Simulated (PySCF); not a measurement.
# C4H6O: the cost of one run

The runs use PySCF 2.14.0, with density-fitted response routines of our own; the level of theory stands in each step. All values are computed, except where a source is named. Atoms are numbered from 0 throughout.

## 1. Starting geometry

11 atoms, charge 0, multiplicity 1; geometry from: MMFF94s. The atoms were then displaced at random by about 0.03 Å, so the start is not that level's minimum.

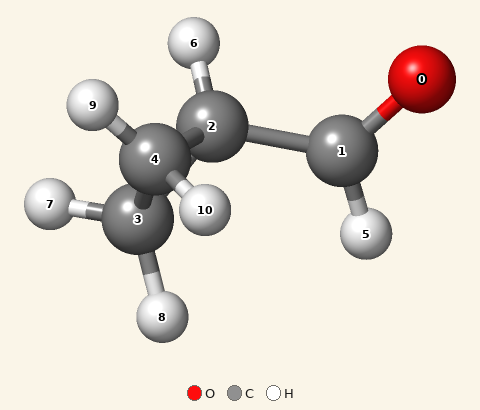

The starting geometry (oxygen red, carbon grey, hydrogen white), atoms numbered.

## 2. Geometry optimisation at PBE0-D3(BJ)/def2-SVP

What the job is given:

```
{"job": {"xc": "PBE0", "basis": "def2-SVP", "d3": "d3bj", "grid": 1, "shake": 0.03, "kind": "geom"}, "charge": 0, "multiplicity": 1}
O      2.619290    -0.196510     0.155470
C      1.425170    -0.512280     0.466410
C      0.216000    -0.294200    -0.440580
C     -1.026940    -0.307400     0.127450
C     -0.530690     0.967540    -0.336420
H      1.244890    -1.001830     1.421190
H      0.447560    -0.688080    -1.415260
H     -1.859450    -0.730500    -0.495020
H     -1.277390    -0.449980     1.259620
H     -0.892600     1.427850    -1.193490
H     -0.267780     1.699880     0.481520
```

On the command line:

```bash
> OMP_NUM_THREADS=1 python probes_run.py task.json out
```

This one command runs all jobs of the session in turn.

Q: Estimate the wall time and peak memory of this first job on 1 thread of Arm Neoverse V2, shared host.

About 30 s, with a peak of 0.41 GiB.
